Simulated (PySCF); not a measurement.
```xyz
20

C    -1.5987   -1.8826    0.1208
C    -1.0819   -0.9005   -0.9212
Si   -0.8205    0.8645   -0.2207
Si   -0.0428    2.2257   -1.9315
Si    0.5649    0.6889    1.6505
Si    2.4073   -0.6843    1.3666
H    -1.7810   -2.8628   -0.3186
H    -0.8785   -2.0031    0.9288
H    -2.5324   -1.5260    0.5511
H    -0.1422   -1.2782   -1.3309
H    -1.7869   -0.8659   -1.7539
H    -2.1807    1.3021    0.1719
H    -0.9669    2.4250   -3.0509
H     1.1926    1.6978   -2.5196
H     0.2791    3.5612   -1.4235
H    -0.1897    0.2631    2.8426
H     1.0120    2.0453    2.0153
H     3.2682   -0.8157    2.5436
H     2.0139   -2.0483    0.9983
H     3.2592   -0.1956    0.2783
```

Geometry: GFN2-xTB.

Theory: PySCF 2.14.0, CAM-B3LYP/def2-SVPD, SCF density, gas phase.

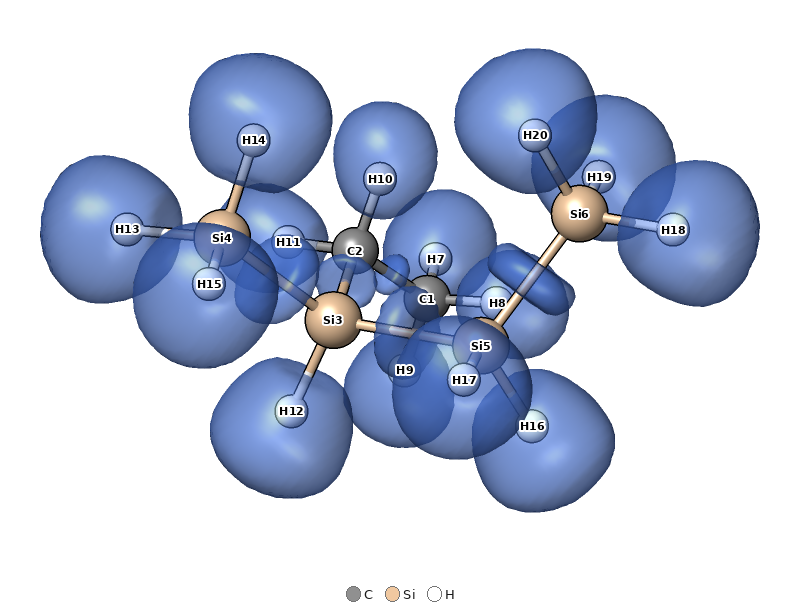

C2H14Si4. Isosurface of the ELF at 0.9 (blue), seen from one side. Core shells and regions of very low density are left out.

Identify the bonds, lone pairs and shells in this picture.

Answer. The surface consists of one region between bonded C–C atoms (shared pairs), one region between bonded C–Si atoms (shared pairs), three regions between bonded Si–Si atoms (shared pairs) and 14 regions around hydrogen nuclei. Along the contacts the grid gives the following. C–C (1.52 Å): the ELF peaks at about 0.95 between the atoms: a shared electron pair. C–Si (1.92 Å): the ELF peaks at about 0.95 between the atoms (localised, covalent bonding).

Timing: the TDDFT CAM-B3LYP/def2-SVPD run behind this (20 atoms in its input) took 2.4 min (wall time) on one thread of Arm Neoverse N1, with a peak memory of 1.1 GiB. The host was shared, so the time is rough.
